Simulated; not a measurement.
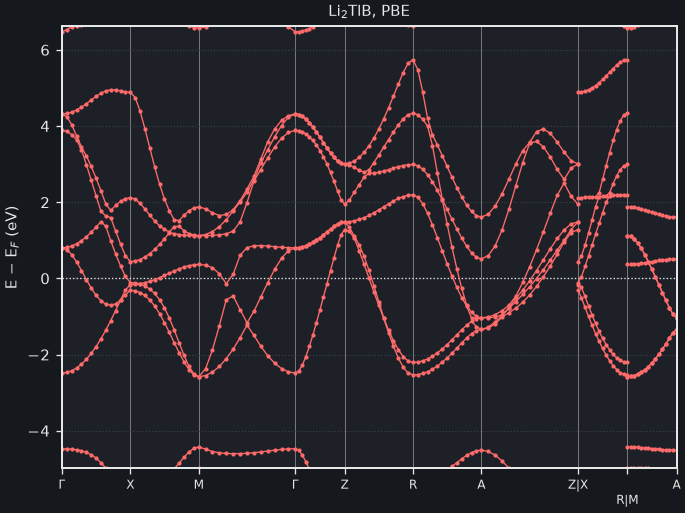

Band structure. Energies are counted from the Fermi level.

**Which Bravais lattice do the labels of the path belong to?**

A primitive tetragonal lattice: the path Γ–X–M–Γ–Z–R–A–Z|X–R|M–A runs through the special points of its Brillouin zone.

System: Li₂TlB, space group P4/mmm (No. 123), 4 atoms in the cell.

Computed with an electronic-structure code: DFT PBE, scalar-relativistic, plane waves, PAW, no spin polarisation, 12×12×10 k mesh, 420 eV cutoff.

**Is there a gap at the Fermi level?**

A metal: 4 bands cross the Fermi level along this path.

**Which levels at A lie nearest to the Fermi level?**

At A the nearest levels lie 1.03 eV below and 0.51 eV above the Fermi level.

The structure is an invented one, so it need not be a known or stable phase. Spin-orbit coupling is left out, which matters for Tl.

The PBE single point behind this (4 atoms in its input) took 28 s of wall time on one thread of Intel Xeon 6975P-C (Granite Rapids), with a peak memory of 0.54 GiB. The host was shared with other jobs. The program was a development build.
